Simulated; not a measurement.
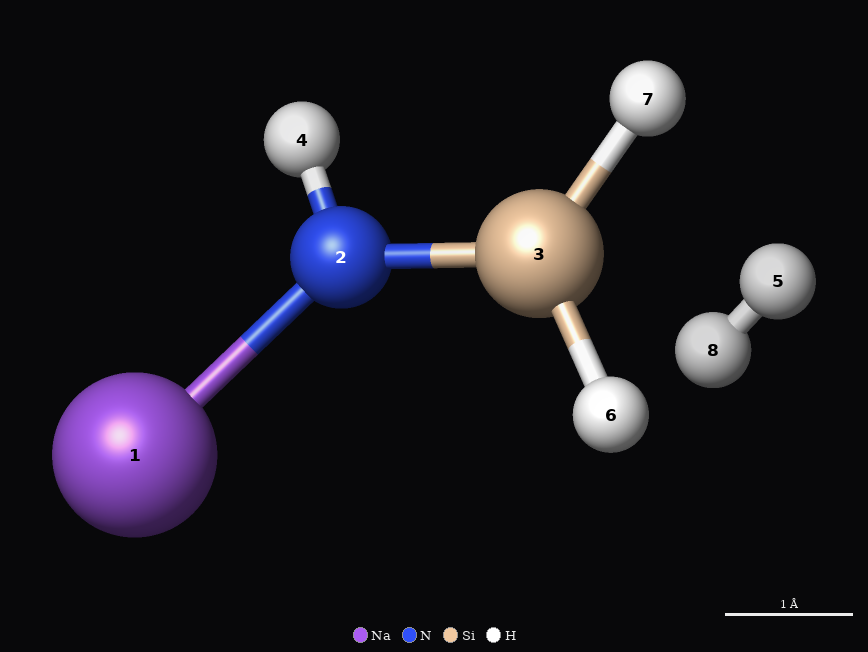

Numbered structure. The species has charge +1 and is a spin singlet. The computed structure is the end point of a PBE-D4/def2-SVP optimisation. No frequency run is at hand to confirm it as a minimum.

List the bonds and their lengths.

| bond | length (Å) |
| --- | --- |
| Na1–N2 | 2.257 |
| N2–Si3 | 1.647 |
| N2–H4 | 1.034 |
| Si3–H6 | 1.490 |
| Si3–H7 | 1.494 |
| H5–H8 | 0.772 |

The calculation behind this (8 atoms in its input) took 8 s of wall time on 2 threads of AMD EPYC 9R45. The host was shared, so the time is rough. The program was a development build.
